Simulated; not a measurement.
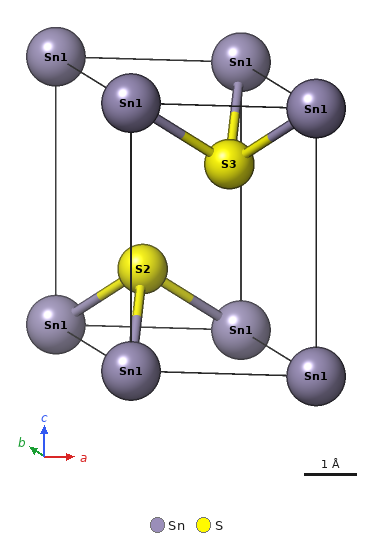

The structure (ball-and-stick view of the cell of the calculation, seen slightly off an axis; atoms are numbered from 1 in the order of the input).

SnS$_{2}$: single-point calculation

System: SnS$_{2}$ (3 atoms in the cell).
Method: DFT PBE, scalar-relativistic, plane waves, PAW, no spin polarisation.

It belongs to a series of runs on one base structure; here: bands on a fine mesh, Fermi surface. Figures and captions count atoms from 1; the log counts them from 0 in places.

### The input
```yaml
crystal:
  lattice:
    - [3.6231972722, 0.0, 0.0]
    - [-1.8115986361, 3.1377808807, 0.0]
    - [0.0, 0.0, 5.4187517352]
  atoms:
    - { symbol: Sn, position: [0.0, 0.0, 0.0] }
    - { symbol: S, position: [0.3333333333, 0.6666666667, 0.2719306559] }
    - { symbol: S, position: [0.6666666667, 0.3333333333, 0.7280693441] }
basis:
  ecutwfc: 420
  ecutrho_ratio: 4
kpoints:
  mp_grid: { grid: [12, 12, 6] }
hamiltonian:
  xc: pbe
scf:
  occupations: { method: gaussian, width: 0.05 }
output:
  forces: true
  stress: true
  eigenvalues: true
  eigenstates:
    nscf_kmesh: { grid: [20, 20, 12] }
    de_dk: true
    e_range: [-2.5, 3.356354689963]
  write_density: true
  write_potential: true
  elf: true
  volumetric_format: npy
```

Machine: 4 threads of Intel Xeon @ 2.50GHz (Skylake/Cascade Lake), 189 GiB of memory available, shared host.

Launched with:
```bash
dft run input.yaml --threads 4 --pin off --max-ram 8192MiB --backend cpu --events-out ev --progress --plain --runs-dir out
```

### The program's output
```
Engine: dft, x86_64-unknown-linux-gnu
Pseudopotentials: kind: paw
Pseudopotential: Sn, paw, valence charge 14, recommended cutoff 420 eV (normal), Sn.paw
Pseudopotential: S, paw, valence charge 6, recommended cutoff 420 eV (normal), S.paw
Functional definition: PBE
  parameter kappa = 0.804
  parameter beta = 0.06672455060314922
  exchange = pbe_x(kappa = kappa, mu = beta*pi^2/3)
  correlation = pbe_c(beta = beta)
Crystal: 3 atoms, lattice volume = 61.605 Å³
Basis set: ecut = 420 eV, 1183 PW (Γ), exchange–correlation on 50×50×80 points (8 copies of the dense FFT grid, shifted against one another)
Bands: 17, of which v1, the nominal top of the filled ones, is band 13 counted from 1 (12 counted from 0)
Symmetry: 12 space group operations
Space group: P-3m1 (ITA 164), of the structure as read, at distance tolerance 3.9e-5 Å
k-points: 100 of 864
Non-local potential: Sn, projectors of the file, l = 0: 2, l = 1: 2, l = 2: 2, l = 3: 2
Non-local potential: S, projectors of the file, l = 0: 2, l = 1: 2, l = 2: 2
PAW form: soft (Blöchl's): semilocal exchange-correlation on the pseudo side does not see the compensation charge
PAW one-centre angular grid: Sn, 590 points (default); XC on 64 Gauss nodes
PAW one-centre angular grid: S, 110 points (default); XC on 64 Gauss nodes
Initial density: superposition of atomic densities (neutral atoms: chi_scale 0, normalization atom), corrected by the library's trained network
Initial wavefunctions: pseudopotential atomic-orbital guess
Functional: x = pbe(κ = 0.804, μ = 0.2195149727645171), c = pbe(β = 0.06672455060314922)
SCF iter   1: F=—  HF=-7829.244333 eV  |F-HF|=—  |Δ(HF+E_count)|=         —  Δρ=1.22e-3  dr2=6.55e-4  ethr=1.77e-3  ⟨swp⟩=6.2  Hψ=9984  notcnv=0
preconditioner: auto → Resta (q_TF=auto, 2.363 Å⁻¹)  ε∞=3.2  [insulator: Δε(μ)=0.860 eV  Ē_g=16.199 eV  σ=0.050 eV  W_gap=1.00  n_scr=22 (ndim 8)  ℏωp=24.1 eV  f_vac=0.007  D(μ)=0.00/eV (n_scr^D=0)  ε∞_Penn≈3.2]
SCF iter   2: F=—  HF=-7829.243539 eV  |F-HF|=—  |Δ(HF+E_count)|=   7.94e-4  Δρ=7.04e-4  dr2=2.85e-4  ethr=2.52e-6  ⟨swp⟩=2.0  Hψ=3804  notcnv=0
SCF iter   3: F=—  HF=-7829.243739 eV  |F-HF|=—  |Δ(HF+E_count)|=   2.00e-4  Δρ=3.93e-4  dr2=7.23e-5  ethr=1.10e-6  ⟨swp⟩=2.0  Hψ=3000  notcnv=0
SCF iter   4: F=—  HF=-7829.243764 eV  |F-HF|=—  |Δ(HF+E_count)|=   2.54e-5  Δρ=1.61e-4  dr2=1.27e-5  ethr=2.78e-7  ⟨swp⟩=2.0  Hψ=2206  notcnv=0
SCF iter   5: F=—  HF=-7829.243761 eV  |F-HF|=—  |Δ(HF+E_count)|=   3.01e-6  Δρ=2.53e-5  dr2=8.48e-7  ethr=4.87e-8  ⟨swp⟩=2.0  Hψ=3000  notcnv=0
SCF iter   6: F=—  HF=-7829.243761 eV  |F-HF|=—  |Δ(HF+E_count)|=   3.78e-7  Δρ=1.41e-5  dr2=1.13e-7  ethr=3.26e-9  ⟨swp⟩=2.0  Hψ=2160  notcnv=0
SCF iter   7: F=—  HF=-7829.243761 eV  |F-HF|=—  |Δ(HF+E_count)|=   1.02e-8  Δρ=3.72e-6  dr2=8.54e-9  ethr=4.35e-10  ⟨swp⟩=2.0  Hψ=2999  notcnv=0
SCF iter   8: F=—  HF=-7829.243761 eV  |F-HF|=—  |Δ(HF+E_count)|=  7.69e-10  Δρ=9.28e-7  dr2=5.25e-10  ethr=3.28e-11  ⟨swp⟩=2.0  Hψ=2985  notcnv=0
SCF iter   9: F=-7829.243761 eV  HF=-7829.243761 eV  |F-HF|=1.82e-12  |Δ(HF+E_count)|=  8.64e-11  Δρ=7.42e-8  dr2=3.82e-12  ethr=1.00e-12  ⟨swp⟩=5.0  Hψ=9017  notcnv=0
SCF 1 converged in 9 iterations: F = -7829.243761 eV  dr2 = 3.82e-12
  greatest PAW one-centre occupation: 0.993 electrons in one spin orbital (limit 2), on the Sn atom at site 0 (counted from 0), in its partial waves of l = 2
```

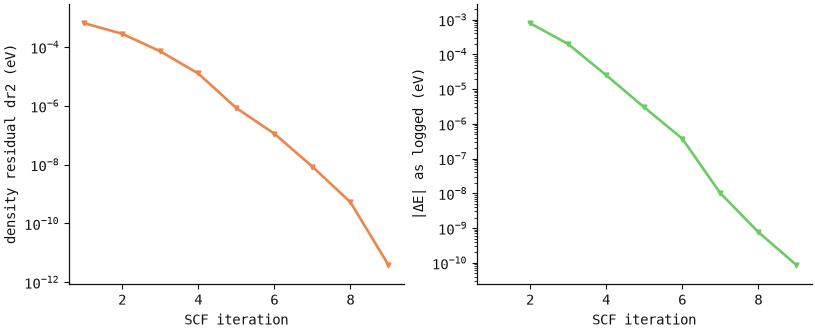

Convergence of the self-consistent field: density residual dr2 and size of the energy change against the SCF iteration. The residual falls at every step.

```
NSCF: frozen V_eff on 473 k-points
SCF converged after 9 iterations
Free energy (F): -7829.243761 eV
Harris-Foulkes:  -7829.243761 eV  (|F-HF|=1.82e-12)
Internal energy: -7829.243761 eV  (E = F + TS)
E sigma→0 (E₀):  -7829.243761 eV
Fermi energy:    8.829646 eV
--- Per-component energies (eV) ---
  E_band       = -84.883915
  E_kinetic    = 403.001903
  E_local      = -1345.341848  (includes V_loc(G=0)·N_el)
  E_nonlocal   = 27.289822
  E_hartree    = 737.729899
  E_xc         = -575.860933
  E_vxc        = -270.335545  (∫ρ·V_xc dr)
  E_paw        = -5343.293998  (= ΣΔE_a)
  E_vpaw       = -374.958034  (= ΣTr[D̂ρ^β])
  E_aug_tail   = 0.000003  (compensation charges beyond the density's cutoff)
  E_ewald      = -1732.768609
  E_smearing   = -0.000000  (= −TS)
  E_closure    = 0.000000  (closes the sum)
  Σ components = -7829.243761   (vs F -7829.243761, Δ=0.00e0)
--- Forces (eV/Å), atoms counted from 1 ---
  atom   1  Sn     0.00000000    -0.00000000     0.00000000
  atom   2  S      0.00000000    -0.00000000     0.00055411
  atom   3  S      0.00000000     0.00000000    -0.00055411
  max |Σ_I F_I| component: 2.17e-19 eV/Å
--- Stress (GPa, compression-positive) ---
        6.951568      -0.000000       0.000000
        0.000000       6.951568      -0.000000
        0.000000      -0.000000       7.097689
  P = ⅓ Tr σ = 7.0003 GPa (70.003 kbar)
--- Band table (eV; the first three rows and the last of 100) ---
  k-point 0: bands = ["-13.0507", "-13.0507", "-13.0047", "-12.9747", "-12.9747", "-6.2119", "-3.7679", "1.7618", "7.2747", "7.2747", "7.3670", "7.3670", "8.3827", "9.8958", "11.5197", "13.4929", "13.4929"]
  k-point 1: bands = ["-13.0507", "-13.0507", "-13.0045", "-12.9747", "-12.9747", "-6.1318", "-3.9694", "2.1250", "7.1642", "7.1642", "7.5088", "7.5088", "7.6117", "10.4536", "11.5750", "13.3352", "13.3352"]
  k-point 2: bands = ["-13.0507", "-13.0507", "-13.0042", "-12.9748", "-12.9748", "-5.9282", "-4.3884", "3.0006", "6.3590", "7.0724", "7.0724", "7.6653", "7.6653", "11.1330", "11.6736", "13.0504", "13.0504"]
  k-point 99: bands = ["-13.0759", "-13.0759", "-12.9756", "-12.9756", "-12.9481", "-3.5069", "-3.5069", "0.7858", "3.4105", "3.4105", "3.9433", "7.9159", "7.9159", "11.3423", "13.1269", "13.1269", "14.7770"]
--- Fermi surface from the table of eigenstates not read: on its mesh, or on one of the eight of every second point, the electrons fill whole bands (an insulator's do; a metal wants a denser output.eigenstates.nscf_kmesh) ---
```

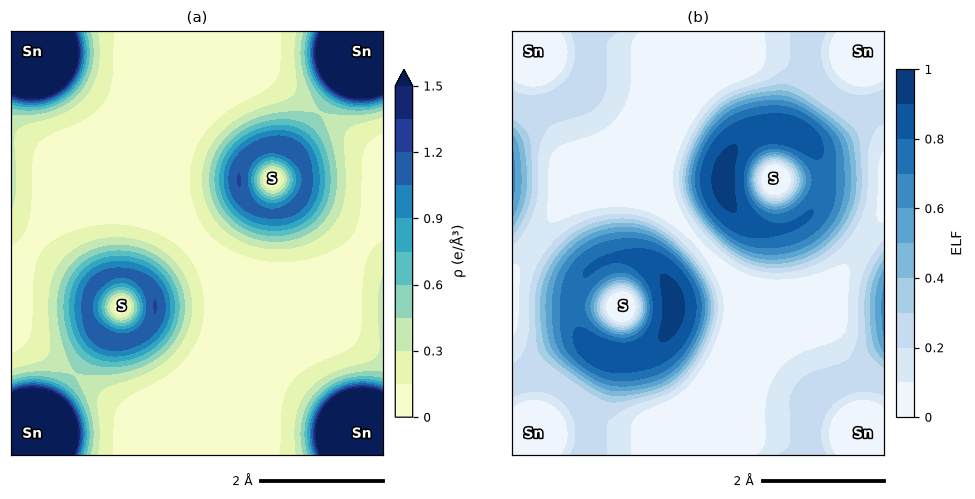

(a) valence pseudo-density; (b) electron localisation function on the (110) plane of the conventional cell. The plane passes through Sn and S nuclei. Sn–S (2.56 Å): ρ at the midpoint is about 0.46 e/Å³; the ELF is about 0.55 at the midpoint. Away from the nuclei the density in this plane falls to 0.01 e/Å³ at its lowest. Core electrons are frozen (PAW), so the fields are smoothed inside the atomic spheres.

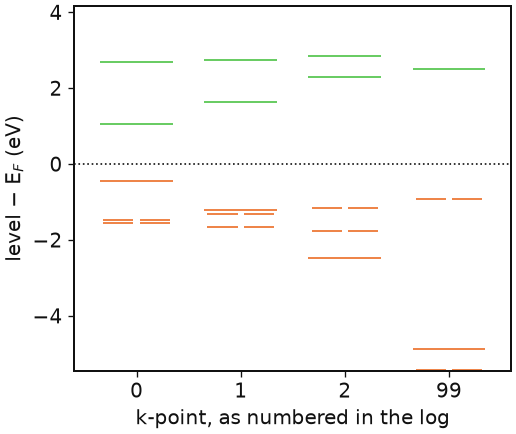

Kohn–Sham levels near the Fermi level (dotted) at the few k-points that the log prints; levels within 0.02 eV of each other stand side by side. Among these points the highest filled and lowest empty levels are 1.51 eV apart; the gap on the full mesh, 0.86 eV, has an edge at a point that isn't printed.

### Results in brief

| quantity | value |
| --- | --- |
| outcome | converged |
| space group (tolerance 0.01 Å) | P-3m1 (164) |
| electrons treated | 26 |
| free energy | −7829.2438 eV |
| Fermi energy | 8.830 eV |
| gap on the k-point mesh | 0.86 eV |
| pressure | 7.00 GPa |
| largest force (length of the vector) | 0.001 eV/Å |
| wall time | 33 s (CPU time 49 s) |
| peak memory | 0.57 GiB |

### Notes

The cell is under a pressure of 7.0 GPa at this level, so it is not at its equilibrium volume.
